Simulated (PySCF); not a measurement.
# H2ORu (triplet): changing the method

Aim: see what other levels and later steps give for H2ORu (triplet).

Program: PySCF 2.14.0. Level of theory: each script names its method and basis. These are calculated values, not measurements.

7 further runs of the same task are left out: 2 for a known fault of the program, 5 that didn't finish.

### 1 Starting geometry

H2ORu (triplet): 4 atoms, charge 0, spin multiplicity 3.

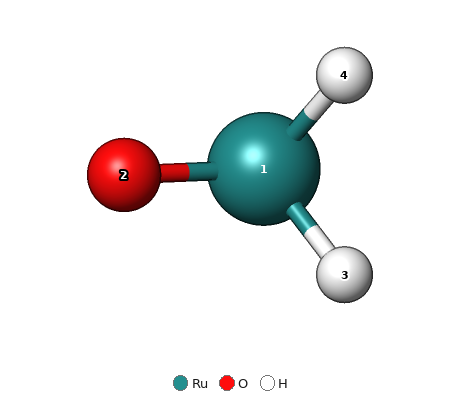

The starting geometry (ruthenium teal, oxygen red, hydrogen white); atoms are numbered from 1 in the order of the file.

### 2 The run that the others are compared with

Input file input.py:

```python
from pyscf import gto, scf
from pyscf.geomopt.geometric_solver import optimize

mol = gto.M(
    atom='Ru 0.0899 0.1558 -0.1198; O -0.6382 -1.1053 0.6737; H 1.4336 0.3769 0.6576; H -0.3903 1.43 0.6576',
    basis='def2-svp',
    ecp={'Ru': 'def2-svp'},
    charge=0,
    spin=2,
    symmetry=True,
    verbose=4,
)
mf = scf.UHF(mol)
mf.level_shift = 0.3
mf.kernel()
mol_eq = optimize(mf, maxsteps=30)
print('optimised geometry (angstrom)')
print(mol_eq.tostring('raw'))
print('orbital energies (hartree):', [e[max(0, n-3):n+3].round(4) for e, n in zip(mf.mo_energy, mol.nelec)])
```

Run with:

```sh
$ OMP_NUM_THREADS=1 python input.py
```

Standard output:

```text
[lines on the frontier levels of each cycle are left out]
PySCF version 2.14.0

[INPUT] verbose = 4
[INPUT] num. atoms = 4
[INPUT] num. electrons = 26
[INPUT] charge = 0
[INPUT] spin (= nelec alpha-beta = 2S) = 2
[INPUT] symmetry True subgroup None
[INPUT] Mole.unit = angstrom
[INPUT] Symbol           X                Y                Z      unit          X                Y                Z       unit  Magmom
[INPUT]  1 Ru     0.089900000000   0.155800000000  -0.119800000000 AA    0.169886378598   0.294419330207  -0.226389189723 Bohr   0.0
[INPUT]  2 O     -0.638200000000  -1.105300000000   0.673700000000 AA   -1.206023212697  -2.088714285482   1.273108490119 Bohr   0.0
[INPUT]  3 H      1.433600000000   0.376900000000   0.657600000000 AA    2.709111372176   0.712237776349   1.242683899514 Bohr   0.0
[INPUT]  4 H     -0.390300000000   1.430000000000   0.657600000000 AA   -0.737560106418   2.702308358128   1.242683899514 Bohr   0.0

nuclear repulsion = 55.2188705121353
point group symmetry = C1
symmetry origin: [0. 0. 0.]
symmetry axis x: [1. 0. 0.]
symmetry axis y: [0. 1. 0.]
symmetry axis z: [0. 0. 1.]
num. orbitals of irrep A = 55
number of shells = 23
number of NR pGTOs = 95
number of NR cGTOs = 55
basis = def2-svp
ecp = {'Ru': 'def2-svp'}

******** <class 'pyscf.scf.uhf.UHF'> ********
method = UHF
initial guess = minao
damping factor = 0
level_shift factor = 0.3
DIIS = <class 'pyscf.scf.diis.CDIIS'>
diis_start_cycle = 1
diis_space = 8
diis_damp = 0
SCF conv_tol = 1e-09
SCF conv_tol_grad = None
SCF max_cycles = 50
direct_scf = True
direct_scf_tol = 1e-13
number electrons alpha = 14  beta = 12
Set gradient conv threshold to 3.16228e-05
init E= -159.967207468994
[... the frontier-level lines of each cycle are left out ...]

cycle= 1 E= -169.662571695731  delta_E= -9.7  |g|=  0.7  |ddm|= 1.94
cycle= 2 E= -169.84574864399  delta_E= -0.183  |g|= 0.364  |ddm|= 0.671
cycle= 3 E= -169.904277272918  delta_E= -0.0585  |g|= 0.11  |ddm|= 0.357
cycle= 4 E= -169.918881705338  delta_E= -0.0146  |g|= 0.0799  |ddm|= 0.159
cycle= 5 E= -169.926605249392  delta_E= -0.00772  |g|= 0.0426  |ddm|= 0.109
cycle= 6 E= -169.931332008664  delta_E= -0.00473  |g|= 0.0245  |ddm|= 0.108
cycle= 7 E= -169.933219539497  delta_E= -0.00189  |g|= 0.0169  |ddm|= 0.0619
cycle= 8 E= -169.934436105375  delta_E= -0.00122  |g|= 0.0117  |ddm|= 0.0553
cycle= 9 E= -169.935160079732  delta_E= -0.000724  |g|= 0.00844  |ddm|= 0.0478
cycle= 10 E= -169.935600084839  delta_E= -0.00044  |g|= 0.00604  |ddm|= 0.0424
[... 14 lines of further cycles left out ...]
cycle= 25 E= -169.936071022126  delta_E= -8.7e-08  |g|= 0.000107  |ddm|= 0.000439
cycle= 26 E= -169.936071150597  delta_E= -1.28e-07  |g|= 9.45e-05  |ddm|= 0.000807
cycle= 27 E= -169.93607119126  delta_E= -4.07e-08  |g|= 7.88e-05  |ddm|= 0.000325
cycle= 28 E= -169.936071288165  delta_E= -9.69e-08  |g|= 8.4e-05  |ddm|= 0.000913
cycle= 29 E= -169.93607132779  delta_E= -3.96e-08  |g|= 6.18e-05  |ddm|= 0.000506
cycle= 30 E= -169.936071361039  delta_E= -3.32e-08  |g|= 5.5e-05  |ddm|= 0.000537
cycle= 31 E= -169.936071377554  delta_E= -1.65e-08  |g|= 3.83e-05  |ddm|= 0.000343
cycle= 32 E= -169.936071386608  delta_E= -9.05e-09  |g|= 3.03e-05  |ddm|= 0.000266
cycle= 33 E= -169.936071392891  delta_E= -6.28e-09  |g|= 2.79e-05  |ddm|= 0.000282
cycle= 34 E= -169.936071393694  delta_E= -8.04e-10  |g|= 1.53e-05  |ddm|= 6.86e-05
Extra cycle  E= -169.9360713942  delta_E= -5.06e-10  |g|= 1.17e-05  |ddm|= 2.68e-05
converged SCF energy = -169.9360713942  <S^2> = 2.1106754  2S+1 = 3.0728979
Create scanner for <class 'pyscf.grad.uhf.Gradients'>
Create scanner for <class 'pyscf.scf.uhf.UHF'>
input.py

Current date and time:

#|     Arguments passed to driver run_optimizer():      |#
logIni                    <dir>
maxiter                   30
----------------------------------------------------------
Custom engine selected.
Bonds will be generated from interatomic distances less than 1.20 times sum of covalent radii
12 internal coordinates being used (instead of 12 Cartesians)
Internal coordinate system (atoms numbered from 1):
Distance 1-2
Distance 1-3
Distance 1-4
Angle 2-1-3
Angle 2-1-4
Angle 3-1-4
Translation-X 1-4
Translation-Y 1-4
Translation-Z 1-4
Rotation-A 1-4
Rotation-B 1-4
Rotation-C 1-4
> ===== Optimization Info: ====
> Job type: Energy minimization
> Maximum number of optimization cycles: 30
> Initial / maximum trust radius (Angstrom): 0.100 / 0.300
> Convergence Criteria:
> Will converge when all 5 criteria are reached:
>  |Delta-E| < 1.00e-06
>  RMS-Grad  < 3.00e-04
>  Max-Grad  < 4.50e-04
>  RMS-Disp  < 1.20e-03
>  Max-Disp  < 1.80e-03
> === End Optimization Info ===

Geometry optimization cycle 1
Cartesian coordinates (Angstrom)
 Atom        New coordinates             dX        dY        dZ
  Ru   0.089900   0.155800  -0.119800    0.000000  0.000000  0.000000
   O  -0.638200  -1.105300   0.673700    0.000000  0.000000 -0.000000
   H   1.433600   0.376900   0.657600    0.000000  0.000000  0.000000
   H  -0.390300   1.430000   0.657600    0.000000  0.000000  0.000000

WARN: Mole.unit (angstrom) is changed to Bohr

New geometry
   1 Ru     0.089900000000   0.155800000000  -0.119800000000 AA    0.169886378598   0.294419330207  -0.226389189723 Bohr
   2 O     -0.638200000000  -1.105300000000   0.673700000000 AA   -1.206023212697  -2.088714285482   1.273108490119 Bohr
   3 H      1.433600000000   0.376900000000   0.657600000000 AA    2.709111372176   0.712237776349   1.242683899514 Bohr
   4 H     -0.390300000000   1.430000000000   0.657600000000 AA   -0.737560106418   2.702308358128   1.242683899514 Bohr

******** <class 'pyscf.scf.hf.UHF_Scanner'> ********
method = UHF_Scanner
initial guess = minao
damping factor = 0
level_shift factor = 0.3
DIIS = <class 'pyscf.scf.diis.CDIIS'>
diis_start_cycle = 1
diis_space = 8
diis_damp = 0
SCF conv_tol = 1e-09
SCF conv_tol_grad = None
SCF max_cycles = 50
direct_scf = True
direct_scf_tol = 1e-13
number electrons alpha = 14  beta = 12
Set gradient conv threshold to 3.16228e-05
init E= -169.9360713942
cycle= 1 E= -169.93607139445  delta_E= -2.5e-10  |g|= 1.11e-05  |ddm|= 1.38e-05
Extra cycle  E= -169.936071394766  delta_E= -3.17e-10  |g|= 1.03e-05  |ddm|= 1.95e-05
converged SCF energy = -169.936071394766  <S^2> = 2.1106773  2S+1 = 3.0728991

******** <class 'pyscf.grad.rhf.Gradients_Scanner'> for <class 'pyscf.scf.hf.UHF_Scanner'> ********
unit = Eh/Bohr
--------------- UHF_Scanner gradients ---------------
         x                y                z
0 Ru     0.0099707224     0.0173086424    -0.0093074976
1 O    -0.0070181057    -0.0121592185     0.0102574949
2 H    -0.0054894842    -0.0002503398    -0.0004677636
3 H     0.0025368676    -0.0048990842    -0.0004822337
----------------------------------------------
cycle 1: E = -169.936071395  dE = -169.936  norm(grad) = 0.0291382
Step    0 : Gradient = 1.457e-02/2.204e-02 (rms/max) Energy = -169.9360713948
Hessian Eigenvalues: 5.00000e-02 5.00000e-02 5.00000e-02 ... 1.60000e-01 1.60000e-01 4.14080e-01

Geometry optimization cycle 2
Cartesian coordinates (Angstrom)
 Atom        New coordinates             dX        dY        dZ
  Ru   0.084857   0.146992  -0.094069   -0.005043 -0.008808  0.025731
   O  -0.641104  -1.110319   0.660733   -0.002904 -0.005019 -0.012967
   H   1.468258   0.366086   0.651205    0.034658 -0.010814 -0.006395
   H  -0.417011   1.454642   0.651231   -0.026711  0.024642 -0.006369
New geometry
   1 Ru     0.084856684176   0.146991783593  -0.094069450035 AA    0.160355892932   0.277774213553  -0.177765497254 Bohr
   2 O     -0.641104121761  -1.110319105919   0.660732656088 AA   -1.211511207458  -2.098199021059   1.248603761562 Bohr
   3 H      1.468258278809   0.366085708624   0.651205356947 AA    2.774606027074   0.691801727417   1.230599775480 Bohr
   4 H     -0.417010841225   1.454641613704   0.651231437000 AA   -0.788036280889   2.748874259295   1.230649059637 Bohr

******** <class 'pyscf.scf.hf.UHF_Scanner'> ********
method = UHF_Scanner
initial guess = minao
damping factor = 0
level_shift factor = 0.3
DIIS = <class 'pyscf.scf.diis.CDIIS'>
diis_start_cycle = 1
diis_space = 8
diis_damp = 0
SCF conv_tol = 1e-09
SCF conv_tol_grad = None
SCF max_cycles = 50
direct_scf = True
direct_scf_tol = 1e-13
number electrons alpha = 14  beta = 12
Set gradient conv threshold to 3.16228e-05
init E= -169.941698051125
cycle= 1 E= -169.93654093591  delta_E= 0.00516  |g|= 0.0159  |ddm|= 0.0441
cycle= 2 E= -169.936767246276  delta_E= -0.000226  |g|= 0.00918  |ddm|= 0.0182
cycle= 3 E= -169.936861240813  delta_E= -9.4e-05  |g|= 0.00595  |ddm|= 0.0108
cycle= 4 E= -169.936932229382  delta_E= -7.1e-05  |g|= 0.00379  |ddm|= 0.0111
cycle= 5 E= -169.936970879015  delta_E= -3.86e-05  |g|= 0.00259  |ddm|= 0.00882
cycle= 6 E= -169.936996829623  delta_E= -2.6e-05  |g|= 0.00191  |ddm|= 0.00781
cycle= 7 E= -169.937014853364  delta_E= -1.8e-05  |g|= 0.00149  |ddm|= 0.00697
cycle= 8 E= -169.937028867998  delta_E= -1.4e-05  |g|= 0.00117  |ddm|= 0.00677
cycle= 9 E= -169.937039401619  delta_E= -1.05e-05  |g|= 0.000956  |ddm|= 0.00672
cycle= 10 E= -169.937045546395  delta_E= -6.14e-06  |g|= 0.000748  |ddm|= 0.00511
[... 8 lines of further cycles left out ...]
cycle= 19 E= -169.937055008055  delta_E= -6.24e-09  |g|= 3.14e-05  |ddm|= 0.000135
cycle= 20 E= -169.937055011622  delta_E= -3.57e-09  |g|= 2.44e-05  |ddm|= 0.000101
cycle= 21 E= -169.93705501384  delta_E= -2.22e-09  |g|= 1.96e-05  |ddm|= 0.000107
cycle= 22 E= -169.937055015062  delta_E= -1.22e-09  |g|= 1.64e-05  |ddm|= 6.07e-05
[...]
|ddm|= 0.000609
cycle= 11 E= -169.937293912578  delta_E= -2.27e-08  |g|= 4.54e-05  |ddm|= 0.00038
cycle= 12 E= -169.937293928495  delta_E= -1.59e-08  |g|= 3.32e-05  |ddm|= 0.000373
cycle= 13 E= -169.937293934981  delta_E= -6.49e-09  |g|= 2.38e-05  |ddm|= 0.000208
cycle= 14 E= -169.937293940085  delta_E= -5.1e-09  |g|= 1.98e-05  |ddm|= 0.000249
cycle= 15 E= -169.937293941788  delta_E= -1.7e-09  |g|= 1.3e-05  |ddm|= 0.000121
cycle= 16 E= -169.937293942668  delta_E= -8.79e-10  |g|= 9.7e-06  |ddm|= 9.59e-05
Extra cycle  E= -169.937293942856  delta_E= -1.88e-10  |g|= 6.32e-06  |ddm|= 1.73e-05
converged SCF energy = -169.937293942856  <S^2> = 2.1125365  2S+1 = 3.074109

******** <class 'pyscf.grad.rhf.Gradients_Scanner'> for <class 'pyscf.scf.hf.UHF_Scanner'> ********
unit = Eh/Bohr
--------------- UHF_Scanner gradients ---------------
         x                y                z
0 Ru     0.0000914638     0.0001588953    -0.0000231080
1 O     0.0000474616     0.0000821332     0.0000628191
2 H     0.0000583825    -0.0001942574    -0.0000197892
3 H    -0.0001973079    -0.0000467710    -0.0000199218
----------------------------------------------
cycle 4: E = -169.937293943  dE = -6.89398e-06  norm(grad) = 0.000360753
Step    3 : Displace = 3.446e-03/4.121e-03 (rms/max) Trust = 2.000e-01 (+) Grad = 1.804e-04/2.038e-04 (rms/max) E (change) = -169.9372939429 (-6.894e-06) Quality = 1.480
Hessian Eigenvalues: 5.00000e-02 5.00000e-02 5.00000e-02 ... 1.53230e-01 1.60000e-01 5.47359e-01

Geometry optimization cycle 5
Cartesian coordinates (Angstrom)
 Atom        New coordinates             dX        dY        dZ
  Ru   0.081415   0.141039  -0.061715   -0.000995 -0.001726  0.000508
   O  -0.655847  -1.135848   0.646589   -0.001319 -0.002283 -0.000835
   H   1.492296   0.373202   0.642102   -0.001626  0.003612  0.000163
   H  -0.422863   1.479007   0.642125    0.003940  0.000398  0.000163
New geometry
   1 Ru     0.081414991942   0.141038945617  -0.061715074302 AA    0.153852037204   0.266524980114  -0.116624588188 Bohr
   2 O     -0.655847211323  -1.135848185604   0.646588537895 AA   -1.239371608960  -2.146441989876   1.221875251904 Bohr
   3 H      1.492295664109   0.373201960282   0.642101921594 AA    2.820030102041   0.705249494084   1.213396775870 Bohr
   4 H     -0.422863444727   1.479007279708   0.642124614814 AA   -0.799096098625   2.794918694886   1.213439659840 Bohr

******** <class 'pyscf.scf.hf.UHF_Scanner'> ********
method = UHF_Scanner
initial guess = minao
damping factor = 0
level_shift factor = 0.3
DIIS = <class 'pyscf.scf.diis.CDIIS'>
diis_start_cycle = 1
diis_space = 8
diis_damp = 0
SCF conv_tol = 1e-09
SCF conv_tol_grad = None
SCF max_cycles = 50
direct_scf = True
direct_scf_tol = 1e-13
number electrons alpha = 14  beta = 12
Set gradient conv threshold to 3.16228e-05
init E= -169.937300150438
cycle= 1 E= -169.937294356417  delta_E= 5.79e-06  |g|= 0.000719  |ddm|= 0.00267
cycle= 2 E= -169.937295061649  delta_E= -7.05e-07  |g|= 0.000448  |ddm|= 0.00091
cycle= 3 E= -169.937295470644  delta_E= -4.09e-07  |g|= 0.000322  |ddm|= 0.000812
cycle= 4 E= -169.937295676517  delta_E= -2.06e-07  |g|= 0.000199  |ddm|= 0.000581
cycle= 5 E= -169.937295811647  delta_E= -1.35e-07  |g|= 0.000139  |ddm|= 0.000544
cycle= 6 E= -169.937295888993  delta_E= -7.73e-08  |g|= 0.000109  |ddm|= 0.000406
cycle= 7 E= -169.937295952546  delta_E= -6.36e-08  |g|= 8.89e-05  |ddm|= 0.0004
cycle= 8 E= -169.93729601365  delta_E= -6.11e-08  |g|= 7.24e-05  |ddm|= 0.000484
cycle= 9 E= -169.937296047048  delta_E= -3.34e-08  |g|= 6.03e-05  |ddm|= 0.000331
cycle= 10 E= -169.937296085473  delta_E= -3.84e-08  |g|= 5.31e-05  |ddm|= 0.000516
cycle= 11 E= -169.937296102748  delta_E= -1.73e-08  |g|= 4e-05  |ddm|= 0.000305
cycle= 12 E= -169.937296117324  delta_E= -1.46e-08  |g|= 3.21e-05  |ddm|= 0.000363
cycle= 13 E= -169.937296123729  delta_E= -6.4e-09  |g|= 2.38e-05  |ddm|= 0.000223
cycle= 14 E= -169.93729612742  delta_E= -3.69e-09  |g|= 1.76e-05  |ddm|= 0.000181
cycle= 15 E= -169.937296129433  delta_E= -2.01e-09  |g|= 1.38e-05  |ddm|= 0.000154
cycle= 16 E= -169.937296130072  delta_E= -6.39e-10  |g|= 9.33e-06  |ddm|= 6.59e-05
Extra cycle  E= -169.937296130259  delta_E= -1.87e-10  |g|= 6.47e-06  |ddm|= 1.72e-05
converged SCF energy = -169.937296130259  <S^2> = 2.1126532  2S+1 = 3.0741849

******** <class 'pyscf.grad.rhf.Gradients_Scanner'> for <class 'pyscf.scf.hf.UHF_Scanner'> ********
unit = Eh/Bohr
--------------- UHF_Scanner gradients ---------------
         x                y                z
0 Ru     0.0000020946     0.0000029687    -0.0000059576
1 O    -0.0000013871    -0.0000023215     0.0000032973
2 H     0.0000011452    -0.0000012947     0.0000012276
3 H    -0.0000018527     0.0000006475     0.0000014327
----------------------------------------------
cycle 5: E = -169.93729613  dE = -2.1874e-06  norm(grad) = 8.79079e-06
Step    4 : Displace = 3.290e-03/3.967e-03 (rms/max) Trust = 2.828e-01 (+) Grad = 4.395e-06/6.978e-06 (rms/max) E (change) = -169.9372961303 (-2.187e-06) Quality = 1.016
Hessian Eigenvalues: 5.00000e-02 5.00000e-02 5.00000e-02 ... 1.53272e-01 1.60000e-01 5.47456e-01

Geometry optimization cycle 6
Cartesian coordinates (Angstrom)
 Atom        New coordinates             dX        dY        dZ
  Ru   0.081405   0.141024  -0.061688   -0.000010 -0.000015  0.000027
   O  -0.655862  -1.135875   0.646574   -0.000015 -0.000027 -0.000015
   H   1.492293   0.373231   0.642096   -0.000002  0.000029 -0.000006
   H  -0.422836   1.479020   0.642118    0.000027  0.000012 -0.000007
New geometry
   1 Ru     0.081405422334   0.141023655852  -0.061687600841 AA    0.153833953265   0.266496086646  -0.116572670871 Bohr
   2 O     -0.655862401803  -1.135874825928   0.646573807370 AA   -1.239400314808  -2.146492332792   1.221847415247 Bohr
   3 H      1.492293439804   0.373231447766   0.642095742067 AA    2.820025898715   0.705305217353   1.213385098256 Bohr
   4 H     -0.422836460335   1.479019722314   0.642118051402 AA   -0.799045105513   2.794942208004   1.213427256790 Bohr

******** <class 'pyscf.scf.hf.UHF_Scanner'> ********
method = UHF_Scanner
initial guess = minao
damping factor = 0
level_shift factor = 0.3
DIIS = <class 'pyscf.scf.diis.CDIIS'>
diis_start_cycle = 1
diis_space = 8
diis_damp = 0
SCF conv_tol = 1e-09
SCF conv_tol_grad = None
SCF max_cycles = 50
direct_scf = True
direct_scf_tol = 1e-13
number electrons alpha = 14  beta = 12
Set gradient conv threshold to 3.16228e-05
init E= -169.937301854001
cycle= 1 E= -169.937296130125  delta_E= 5.72e-06  |g|= 1.5e-05  |ddm|= 4.29e-05
cycle= 2 E= -169.937296130451  delta_E= -3.26e-10  |g|= 1.02e-05  |ddm|= 1.83e-05
Extra cycle  E= -169.937296130706  delta_E= -2.54e-10  |g|= 7.55e-06  |ddm|= 1.98e-05
converged SCF energy = -169.937296130706  <S^2> = 2.1126511  2S+1 = 3.0741836

******** <class 'pyscf.grad.rhf.Gradients_Scanner'> for <class 'pyscf.scf.hf.UHF_Scanner'> ********
unit = Eh/Bohr
--------------- UHF_Scanner gradients ---------------
         x                y                z
0 Ru    -0.0000007012    -0.0000012145     0.0000064152
1 O     0.0000001515     0.0000002624    -0.0000048662
2 H    -0.0000001801     0.0000007388    -0.0000007745
3 H     0.0000007298     0.0000002134    -0.0000007745
----------------------------------------------
cycle 6: E = -169.937296131  dE = -4.46761e-10  norm(grad) = 8.32163e-06
Step    5 : Displace = 3.192e-05/3.451e-05 (rms/max) Trust = 3.000e-01 (+) Grad = 4.161e-06/6.567e-06 (rms/max) E (change) = -169.9372961307 (-4.468e-10) Quality = 1.606
Hessian Eigenvalues: 5.00000e-02 5.00000e-02 5.00000e-02 ... 1.53272e-01 1.60000e-01 5.47456e-01
Converged! =D

    #| If this code has benefited your research, please support us by citing: |#
    #| Wang, L.-P.; Song, C.C. (2016) "Geometry optimization made simple with |#
    #| translation and rotation coordinates", J. Chem, Phys. 144, 214108.     |#
    #|                                     |#
optimised geometry (angstrom)
Ru          0.08140542        0.14102366       -0.06168760
O          -0.65586240       -1.13587483        0.64657381
H           1.49229344        0.37323145        0.64209574
H          -0.42283646        1.47901972        0.64211805
orbital energies (hartree): [array([-0.4669, -0.4364, -0.4194,  0.0179,  0.0415,  0.0484]), array([-0.4422, -0.442 , -0.439 ,  0.0129,  0.0481,  0.0558])]
```

Run time: 18 s. Hardware: 1 thread of Arm Neoverse N1, shared host; peak memory 0.15 GiB.

In short: at the starting geometry E(SCF) = -169.936071 Eh, ⟨S²⟩ = 2.111; the optimisation lowers the energy by 0.033 eV.

No search for the lowest state was made; open d or f shells can end in a higher solution. The triplet is typed in the script; nothing here shows that it is the ground state.

Relaxation path:

```tsv
step	energy from step 1 (hartree)
1	0.000000
2	-0.000984
3	-0.001216
4	-0.001223
5	-0.001225
6	-0.001225
```

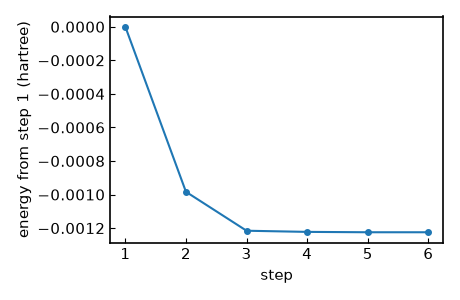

Energy along the relaxation.

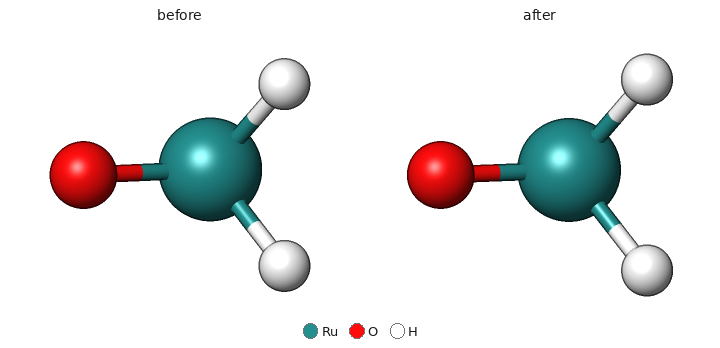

Before and after, at one scale.

Close pairs (by a distance rule), those that changed most:

```tsv
bond	before (Å)	after (Å)	change (Å)
Ru1–H4	1.568	1.594	+0.026
Ru1–H3	1.568	1.594	+0.026
Ru1–O2	1.658	1.636	-0.023
```

[end of part 1 of 3]
